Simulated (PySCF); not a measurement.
## C6H4F3 (charge +1): geometry relaxation

C6H4F3, charge +1, computed with PBE0-D3(BJ)/def2-SVP geometry optimisation, gas phase (PySCF 2.14.0).

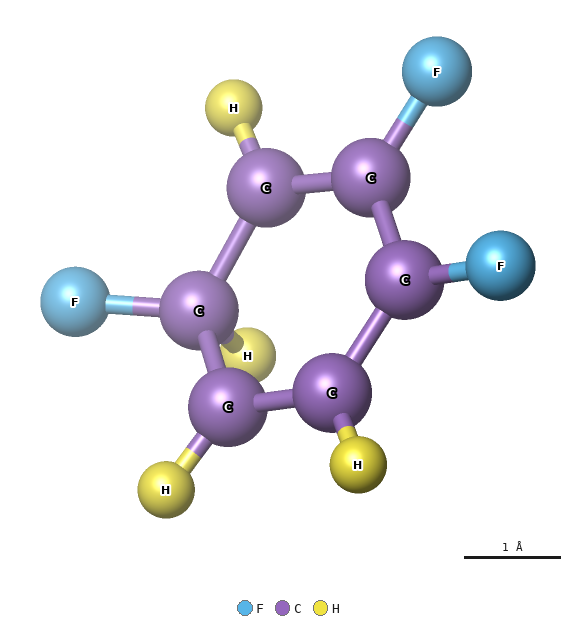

The structure as given in the input (ball-and-stick view, seen at a tilt). Bond lengths as drawn: C–C 1.36 to 1.47 Å, C–F 1.30 to 1.35 Å and C–H 1.08 to 1.14 Å.

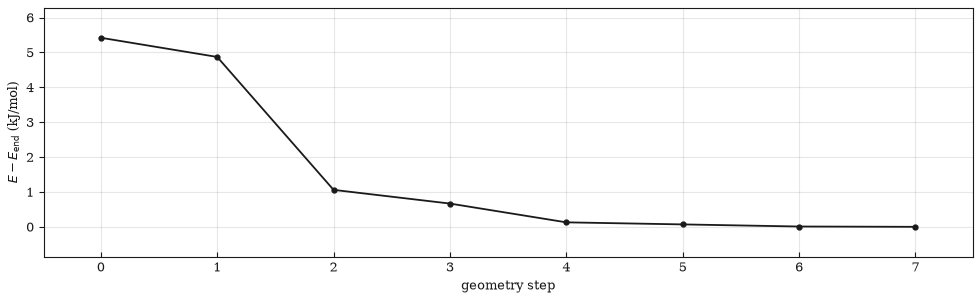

Progress of the relaxation, step by step (steps are counted from 0).

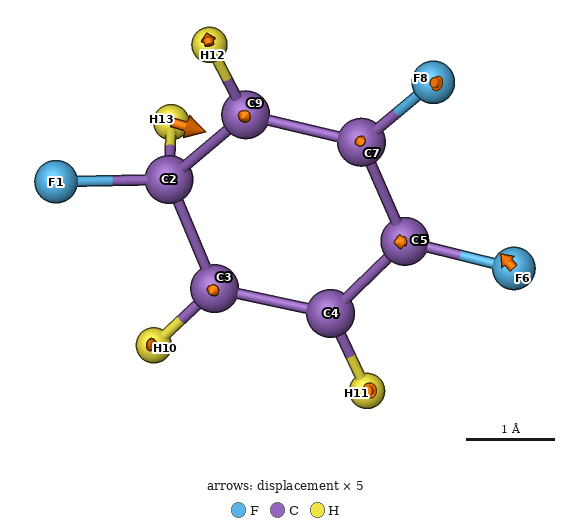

The starting structure with the displacements as orange arrows, magnified 5 times (ball-and-stick view, seen at a tilt). The two geometries are laid on each other by the best rigid fit. H13 moves most after the best rigid fit: 0.085 Å. By element the largest moves are H 0.085 Å, F 0.048 Å, C 0.031 Å. Among the contacts that change: C5–F6 1.295 → 1.281 Å, C3–H10 1.083 → 1.095 Å, C7–F8 1.313 → 1.302 Å, C4–H11 1.083 → 1.093 Å. Among the angles that change: F1–C2–H13 104.4° → 108.7°, F8–C7–C9 120.9° → 123.2°, C3–C2–H13 99.7° → 97.7°. The energy falls by 5.42 kJ/mol in 7 geometry steps. The largest force component goes from 0.73 to 0.013 eV/Å. (Atoms are counted from 1 in the order of the input.)

The input and output of the run follow.

The input:
```
{"job": {"xc": "PBE0", "basis": "def2-SVP", "d3": "d3bj", "grid": 1, "kind": "geom"}, "charge": 1, "multiplicity": 1}
F     -2.161735     1.523114     0.503623
C     -1.184902     0.822160    -0.100149
C     -1.295304    -0.642067     0.009166
C     -0.177602    -1.418989    -0.074062
C      1.095631    -0.822005    -0.124363
F      2.151530    -1.571809    -0.151948
C      1.253823     0.593946    -0.073947
F      2.467823     1.092196    -0.040861
C      0.158965     1.407163     0.018674
H     -2.285771    -1.066679     0.119513
H     -0.236055    -2.499731    -0.045982
H      0.260230     2.478419     0.153753
H     -1.390817     0.947307    -1.210198
```

The first line tells a small driver script what to run in PySCF; the rest is the geometry in Å.

Command:
```bash
OMP_NUM_THREADS=1 python <driver script> task.json out
```

Output:
```
step   0  E = -529.27543188  max force = 0.014278
step   1  E = -529.27564140  max force = 0.008819
step   2  E = -529.27709278  max force = 0.004225
step   3  E = -529.27724246  max force = 0.006304
step   4  E = -529.27744750  max force = 0.002302
step   5  E = -529.27746997  max force = 0.001558
step   6  E = -529.27749301  max force = 0.000400
step   7  E = -529.27749647  max force = 0.000261
optimisation converged
```

Trajectory as extended XYZ (Å, eV, eV/Å), 8 frames, from step=0 to step=7:
```
13
Properties=species:S:1:pos:R:3:forces:R:3 step=0 energy=-14402.31809
F    -2.1617    1.5231    0.5036    0.1479  -0.1401   0.2167
C    -1.1849    0.8222   -0.1002   -0.4214   0.2686  -0.1632
C    -1.2953   -0.6421    0.0092    0.4033   0.3625   0.1904
C    -0.1776   -1.4190   -0.0741   -0.1119  -0.0487  -0.1380
C     1.0956   -0.8220   -0.1244    0.4369  -0.2256   0.2063
F     2.1515   -1.5718   -0.1520   -0.6646   0.6087  -0.0406
C     1.2538    0.5939   -0.0740    0.5243   0.6924  -0.1060
F     2.4678    1.0922   -0.0409   -0.3516  -0.3764  -0.0391
C     0.1590    1.4072    0.0187    0.0344  -0.7342   0.1423
H    -2.2858   -1.0667    0.1195   -0.3862  -0.1745  -0.0426
H    -0.2361   -2.4997   -0.0460    0.0082  -0.3950  -0.0321
H     0.2602    2.4784    0.1537    0.0756   0.3792  -0.0536
H    -1.3908    0.9473   -1.2102    0.3049  -0.2169  -0.1405
13
Properties=species:S:1:pos:R:3:forces:R:3 step=1 energy=-14402.32379
F    -1.9535    1.4310    1.1284    0.0002   0.0135  -0.0098
C    -1.1214    0.8138    0.2843    0.0512  -0.0289   0.1332
C    -1.2661   -0.6509    0.2269    0.0407  -0.0730  -0.0483
C    -0.2378   -1.4168   -0.2455   -0.0496   0.0252   0.1480
C     0.9893   -0.7832   -0.5242   -0.1596   0.1750  -0.4535
F     1.8987   -1.4322   -1.1487    0.2364  -0.1495   0.2966
C     1.2520    0.5951   -0.2434   -0.0965  -0.2310   0.0275
F     2.4620    1.0161   -0.4617    0.0669   0.1593   0.0072
C     0.2456    1.3699    0.2449    0.0265   0.0366  -0.0779
H    -2.2536   -1.0745    0.4430    0.0318   0.0328   0.0384
H    -0.3161   -2.4968   -0.3969   -0.0467   0.0300  -0.0945
H     0.3939    2.4327    0.4676   -0.0084  -0.0405   0.0063
H    -1.4364    1.0358   -0.7851   -0.0928   0.0507   0.0266
13
Properties=species:S:1:pos:R:3:forces:R:3 step=2 energy=-14402.36328
F    -1.9286    1.4198    1.1725    0.0142   0.0068   0.0298
C    -1.1279    0.8131    0.2914    0.0826  -0.0594  -0.0277
C    -1.2703   -0.6497    0.2134    0.0380   0.0305  -0.0490
C    -0.2455   -1.4056   -0.2810    0.0362  -0.0753  -0.0852
C     0.9927   -0.7855   -0.5540    0.2173   0.1628   0.1939
F     1.9631   -1.4687   -1.0374   -0.0962  -0.0883   0.0203
C     1.2518    0.5944   -0.2764   -0.2094  -0.0337  -0.0395
F     2.4582    1.0474   -0.4587   -0.0043  -0.0720  -0.0487
C     0.2392    1.3610    0.2122   -0.0594   0.1328   0.0181
H    -2.2489   -1.0774    0.4553    0.0177  -0.0224   0.0224
H    -0.3307   -2.4840   -0.4370   -0.0214   0.0016  -0.0543
H     0.3919    2.4190    0.4484    0.0236   0.0004   0.0288
H    -1.4884    1.0563   -0.7592   -0.0388   0.0162  -0.0088
13
Properties=species:S:1:pos:R:3:forces:R:3 step=3 energy=-14402.36736
F    -1.9161    1.3970    1.2040   -0.0184  -0.0281   0.0514
C    -1.1269    0.8136    0.2966    0.0643  -0.0037  -0.1047
C    -1.2558   -0.6499    0.1952   -0.1868  -0.0767   0.0652
C    -0.2403   -1.4129   -0.3055   -0.0228   0.2846   0.0035
C     0.9976   -0.7801   -0.5419   -0.0426  -0.3242   0.1240
F     1.9739   -1.4916   -0.9688    0.0862   0.1661  -0.0459
C     1.2353    0.6059   -0.2887    0.0854  -0.0210  -0.0613
F     2.4470    1.0398   -0.4826    0.0376   0.0986  -0.0183
C     0.2302    1.3810    0.2038    0.0245  -0.1043  -0.0072
H    -2.2289   -1.0829    0.4483   -0.0299   0.0041  -0.0047
H    -0.3287   -2.4885   -0.4790    0.0005   0.0190   0.0020
H     0.3852    2.4366    0.4494    0.0179  -0.0039  -0.0012
H    -1.5160    1.0721   -0.7411   -0.0160  -0.0104  -0.0028
13
Properties=species:S:1:pos:R:3:forces:R:3 step=4 energy=-14402.37293
F    -1.9095    1.3899    1.2148   -0.0202   0.0179   0.0379
C    -1.1284    0.8088    0.2984   -0.0013   0.0039  -0.0095
C    -1.2679   -0.6532    0.1946    0.0711   0.0550   0.0141
C    -0.2409   -1.4012   -0.3058   -0.0010  -0.1184  -0.0120
C     1.0080   -0.7854   -0.5282   -0.0791   0.0182  -0.0395
F     1.9917   -1.4821   -0.9616   -0.0438   0.0087   0.0259
C     1.2391    0.6034   -0.2913    0.0694   0.0202  -0.0171
F     2.4447    1.0501   -0.4974    0.0052   0.0534   0.0100
C     0.2304    1.3729    0.2018    0.0007  -0.0487   0.0259
H    -2.2414   -1.0891    0.4429   -0.0038   0.0039  -0.0354
H    -0.3318   -2.4744   -0.4910    0.0050  -0.0140   0.0128
H     0.3871    2.4281    0.4482   -0.0067   0.0040  -0.0153
H    -1.5245    1.0722   -0.7360    0.0046  -0.0040   0.0020
13
Properties=species:S:1:pos:R:3:forces:R:3 step=5 energy=-14402.37355
F    -1.9089    1.3870    1.2190    0.0039  -0.0028   0.0034
C    -1.1272    0.8073    0.3011    0.0150  -0.0010  -0.0093
C    -1.2655   -0.6540    0.1945   -0.0038  -0.0276   0.0120
C    -0.2408   -1.4062   -0.3044   -0.0167   0.0360   0.0225
C     1.0045   -0.7838   -0.5312    0.0557   0.0180  -0.0453
F     1.9838   -1.4817   -0.9706    0.0364  -0.0168  -0.0030
C     1.2423    0.6054   -0.2928   -0.0521   0.0365   0.0121
F     2.4420    1.0688   -0.4989   -0.0105  -0.0801  -0.0120
C     0.2321    1.3689    0.2056   -0.0300   0.0238   0.0249
H    -2.2418   -1.0877    0.4355   -0.0021   0.0003  -0.0105
H    -0.3298   -2.4804   -0.4854    0.0078   0.0041  -0.0024
H     0.3869    2.4247    0.4508   -0.0003   0.0043  -0.0026
H    -1.5209    1.0717   -0.7337   -0.0033   0.0054   0.0102
13
Properties=species:S:1:pos:R:3:forces:R:3 step=6 energy=-14402.37417
F    -1.9094    1.3830    1.2247    0.0062  -0.0086  -0.0005
C    -1.1280    0.8067    0.3042    0.0085   0.0010  -0.0110
C    -1.2639   -0.6548    0.1943   -0.0128  -0.0206   0.0067
C    -0.2390   -1.4061   -0.3058    0.0085   0.0152  -0.0041
C     1.0049   -0.7820   -0.5360    0.0090   0.0074   0.0168
F     1.9887   -1.4760   -0.9722   -0.0072  -0.0063  -0.0080
C     1.2381    0.6072   -0.2951   -0.0018  -0.0011  -0.0034
F     2.4406    1.0614   -0.5036   -0.0071   0.0037  -0.0023
C     0.2300    1.3709    0.2079    0.0046   0.0066  -0.0020
H    -2.2402   -1.0897    0.4328   -0.0007  -0.0024   0.0004
H    -0.3264   -2.4806   -0.4859   -0.0024   0.0027  -0.0038
H     0.3846    2.4268    0.4535    0.0019  -0.0008   0.0038
H    -1.5235    1.0733   -0.7292   -0.0067   0.0030   0.0075
13
Properties=species:S:1:pos:R:3:forces:R:3 step=7 energy=-14402.37427
F    -1.9070    1.3766    1.2319   -0.0006   0.0014   0.0087
C    -1.1279    0.8042    0.3072   -0.0064   0.0021  -0.0043
C    -1.2634   -0.6575    0.1945    0.0134   0.0050  -0.0008
C    -0.2371   -1.4047   -0.3085   -0.0084  -0.0089   0.0001
C     1.0062   -0.7794   -0.5375   -0.0079  -0.0064   0.0039
F     1.9894   -1.4741   -0.9743    0.0004   0.0101  -0.0059
C     1.2371    0.6100   -0.2973    0.0115  -0.0032  -0.0041
F     2.4384    1.0663   -0.5084   -0.0011   0.0087  -0.0009
C     0.2288    1.3714    0.2087   -0.0013  -0.0073  -0.0008
H    -2.2389   -1.0944    0.4328    0.0018   0.0000  -0.0003
H    -0.3234   -2.4786   -0.4919    0.0017  -0.0012  -0.0021
H     0.3825    2.4269    0.4562   -0.0015  -0.0007   0.0020
H    -1.5281    1.0735   -0.7238   -0.0017   0.0005   0.0044
```

Results in brief:

- outcome: converged
- total energy: −529.277496 hartree
- point group: C1
- hardware: 1 CPU thread, shared host
- wall time: 58 s
- peak memory: 0.66 GiB
